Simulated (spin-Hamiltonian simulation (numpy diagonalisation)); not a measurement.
# Zero-field µSR signal of a muon near ¹⁹F

Without an applied field, a muon's spin precesses in the fields of nearby nuclear moments. The curve is computed for a muon at rest with one ¹⁹F nucleus 1.14 Å away, averaged over a powder.

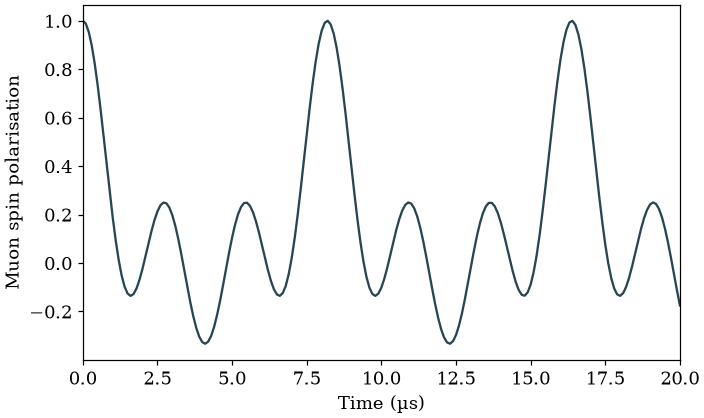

The polarisation first falls to −0.14 at 1.6 µs. Three frequencies in the ratio 1 : 2 : 3 make up the signal, 0.122, 0.244 and 0.366 MHz. The middle one is the dipolar frequency (μ₀/4π) h γ_μ γ_n / r³ with both γ in Hz/T, so the distance follows from it: 1.14 Å. For this arrangement of nuclei a share of 0.17 doesn't oscillate.
